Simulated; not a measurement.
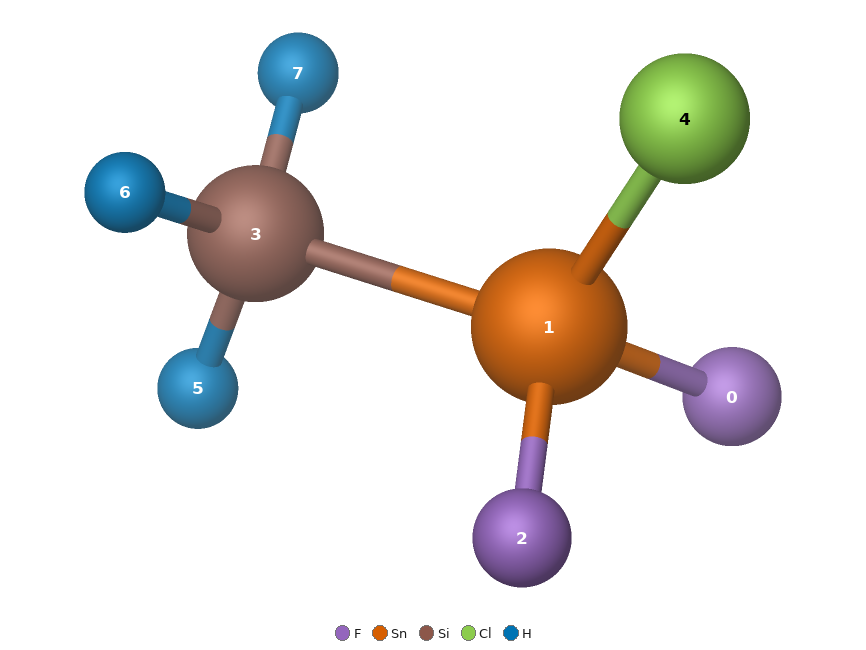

The structure as it stands in the input. Atoms are numbered from 0, in the order of the input.

Input:

```yaml
crystal:
  periodic: [false, false, false]
  atoms:
    - {symbol: F, position_ang: [1.750692, 0.213131, -1.883186]}
    - {symbol: Sn, position_ang: [0.869468, 0.675623, -0.256508]}
    - {symbol: F, position_ang: [2.287654, 0.594992, 1.015845]}
    - {symbol: Si, position_ang: [-1.056254, -0.917713, 0.311280]}
    - {symbol: Cl, position_ang: [0.371186, 2.915471, -0.459239]}
    - {symbol: H, position_ang: [-0.482663, -2.280688, 0.371018]}
    - {symbol: H, position_ang: [-1.594796, -0.480012, 1.618433]}
    - {symbol: H, position_ang: [-2.053088, -0.777804, -0.773642]}
basis:
  gaussian: {orbitals: def2-SVP}
hamiltonian: {xc: {name: revPBE}}
md: {timestep: 2 fs, n_steps: 30, ensemble: nvt_nose_hoover, temperature: 700, initial_velocities: maxwell_boltzmann, seed: 876}
```

It was started with:

```sh
dft run in.yaml --threads 4 --pin off --events-out ev --progress --plain --max-ram 10444MiB
```

Output (its end):

```
mean field -31701.27865353 eV, -1165.0005026187 hartree, gradient 1.2e-5 eV, S^2 0.000000; 1 other end points of the search recorded, 0 dependent functions left out
the calculation of the forces begins
reference -31701.27870581 eV, -1165.0005045400 hartree; 37, 37 occupied and 68, 68 virtual orbitals, 1152 factors
md step    30: t =    60.00 fs  T =   420.5 K  F+E_penalty+E_count = -31701.27865353 eV  E_kin = 0.326138 eV  conserved = -31700.98805896 eV  (28 SCF iters)
Total energy: -31701.27870581 eV, -1165.0005045400 hartree
Atom 0 at     1.860754     0.179392    -1.882892 Å, force     0.913690    -0.394892    -1.503634 eV/Å
Atom 1 at     0.933997     0.633421    -0.296717 Å, force    -2.972320     0.462421     0.498484 eV/Å
Atom 2 at     2.282030     0.795598     1.024831 Å, force     1.271155    -0.135182     1.175911 eV/Å
Atom 3 at    -1.261411    -0.928447     0.353773 Å, force     1.173110     0.444703     0.305022 eV/Å
Atom 4 at     0.283828     2.971318    -0.378270 Å, force     0.048938    -0.555398    -0.143007 eV/Å
Atom 5 at    -1.354408    -2.351040    -0.029154 Å, force     0.226514    -0.350984    -0.413199 eV/Å
Atom 6 at    -1.131195    -0.868755     1.824199 Å, force     0.021267     0.033961     0.492478 eV/Å
Atom 7 at    -2.424403    -0.158677    -0.050376 Å, force    -0.682354     0.495372    -0.412055 eV/Å
Dipole moment:    -0.710379    -0.664622     0.121823 e Å
```

The calculation finished and met its thresholds.

Timing: the run behind this (8 atoms in its input) needed 35 s of wall time on 4 threads of Arm Neoverse V1. The host was shared, so the time is rough. The program was a development build.
